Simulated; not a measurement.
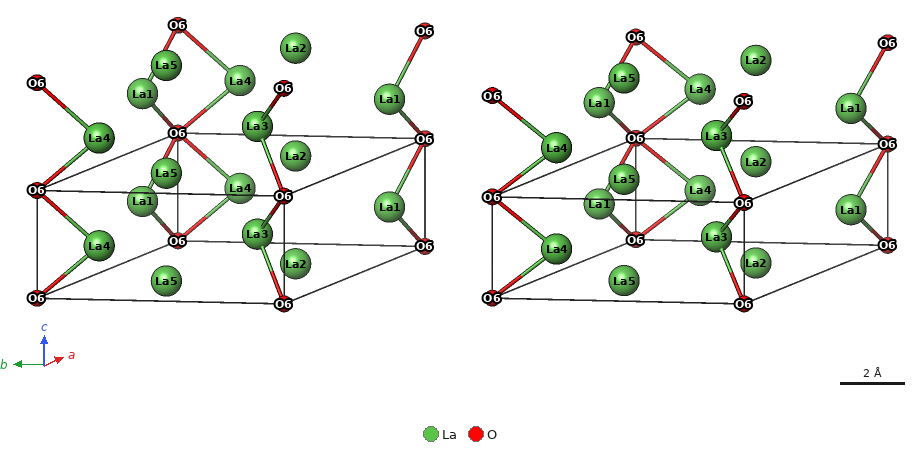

Two geometries of solid La₅O (a generated structure, set up in P-62m) (coarse preliminary run), drawn at one scale. One is the start of a relaxation, the other its converged end. Style: ball-and-stick. Shown: the cell of the calculation, repeated 1 × 1 × 2 with one cell outlined, from a free direction.

These are results of an electronic-structure code, DFT PBE, scalar-relativistic, plane waves, PAW, not measurements. Set-up: plane-wave cutoff 420 eV; k-point mesh 3 × 3 × 6; occupations gaussian; smearing width 0.1 eV; no spin polarisation; cell and atoms relaxed; force threshold 0.04 eV/Å; at most 70 steps.

**Which one is relaxed?**

The left one is the relaxed one. The largest moves relative to the cell, 0.029 Å, are those of La1, La3 and La4. La3 goes along [−1 −1 0]. O stays in place. The volume changes by +2.4 %, with a = b 7.937 → 7.788 Å (−1.9 %), c 3.317 → 3.529 Å (+6.4 %). Some distances before and after: La1–La1 3.317 → 3.529 Å, La1–La3 3.509 → 3.393 Å, La1–La2 3.431 → 3.451 Å, La1–O6 2.618 → 2.637 Å. Bond angles that change, for instance: La1–O6–La1 78.6° → 84.0°, O6–La4–O6 78.6° → 84.0°, La1–O6–La3 84.2° → 80.1°. The space group stays P-62m (No. 189). After 3 accepted moves (4 points after the start) the energy has fallen by 0.216 eV per cell of the calculation. Largest force component: 0.17 eV/Å at the start, 0.0076 eV/Å at the end. The pressure goes from 1.09 to −0.11 GPa. At 1 point the geometry stayed and the basis and grid were re-selected for the new cell (energy shift of 5.2 meV per cell of the calculation at most each time).

Limits of the set-up: without a dispersion correction the spacing of layers or molecules that only dispersion holds together is unreliable.

Run time: the PBE cell relaxation behind this (6 atoms in its input) needed 92 s of wall time on one thread of Intel Xeon at 2.5 GHz (Skylake/Cascade Lake), with a peak memory of 0.44 GiB. Launch command: `dft run input.yaml --threads 1 --pin off --max-ram 2560MiB --backend cpu --events-out ev --progress --plain --runs-dir out`. The host was shared with other jobs. The program was a development build.
